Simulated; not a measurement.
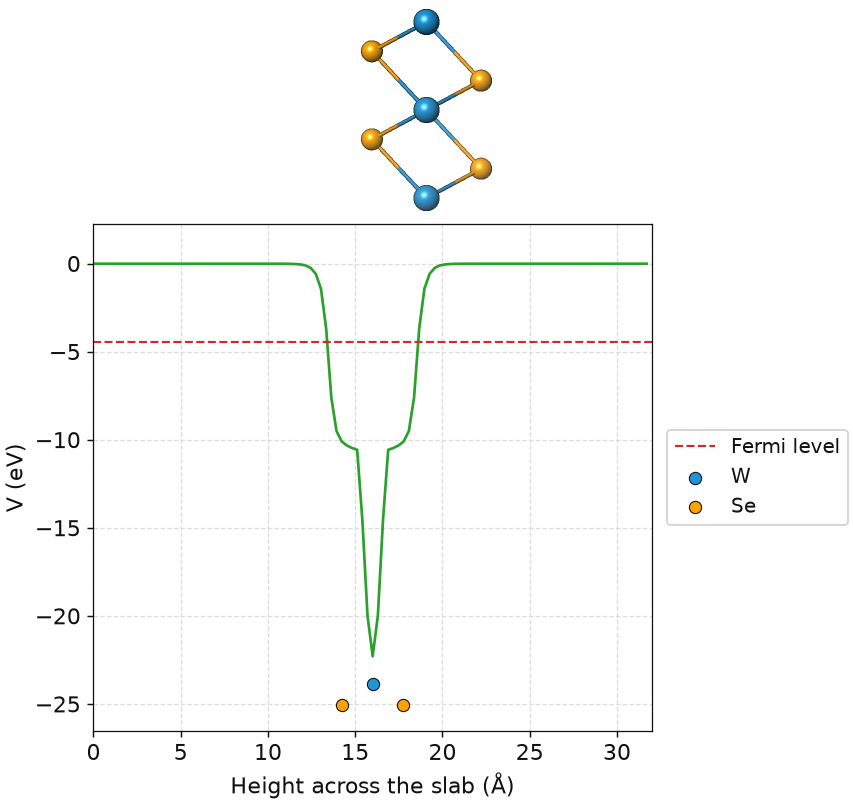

Plane-averaged electrostatic potential energy of an electron across the slab; circles at the bottom mark the heights of the atoms. The structure is drawn too.

This input was run:

```
crystal:
  lattice:
    - [3.2429384614, 0.0, 0.0]
    - [-1.6214692307, 2.8084670905, 0.0]
    - [0.0, 0.0, 32.0]
  atoms:
    - { symbol: W, position: [0.0, 0.0, 0.5] }
    - { symbol: Se, position: [0.3333333333, 0.6666666667, 0.5543750521] }
    - { symbol: Se, position: [0.6666666667, 0.3333333333, 0.4456249479] }
  periodic: [true, true, false]
basis:
  ecutwfc: 420
kpoints:
  mp_grid: { grid: [12, 12, 1] }
  band_path:
    path:
      - [0, 0, 0]
      - [0.5, 0, 0]
      - [0.3333333333333, 0.3333333333333, 0]
      - [0, 0, 0]
    npoints: 3
hamiltonian:
  xc: hse06
  dispersion: d3bj
scf:
  occupations: { method: gaussian, width: 0.1 }
output:
  forces: true
  stress: true
  eigenvalues: true
  populations: true
  write_density: true
  write_potential: true
  elf: true
  volumetric_format: npy
```

Launched with:
```bash
dft run input.yaml --threads 2 --pin off --max-ram 5120MiB --backend cpu --events-out ev --progress --plain --runs-dir out
```

**Read off the work function of each face.**

The work function is 4.43 eV, the same on both faces. The two vacuum levels agree, so the slab has no net dipole along its normal.

**How thick are slab and vacuum?**

The outermost atoms are 3.5 Å apart, which leaves 28.5 Å of vacuum in a cell 32.0 Å high.

The atoms aren't at rest in this cell (largest force 0.6 eV/Å), so the relaxed material can differ. Spin-orbit coupling is left out, which matters for W.

The HSE06+D3(BJ) single point behind this (3 atoms in its input) took 13 min on 2 threads of AMD EPYC 9R45 (Zen 5), with a peak memory of 4.1 GiB. The host was shared, so the time is rough. The program was a development build.
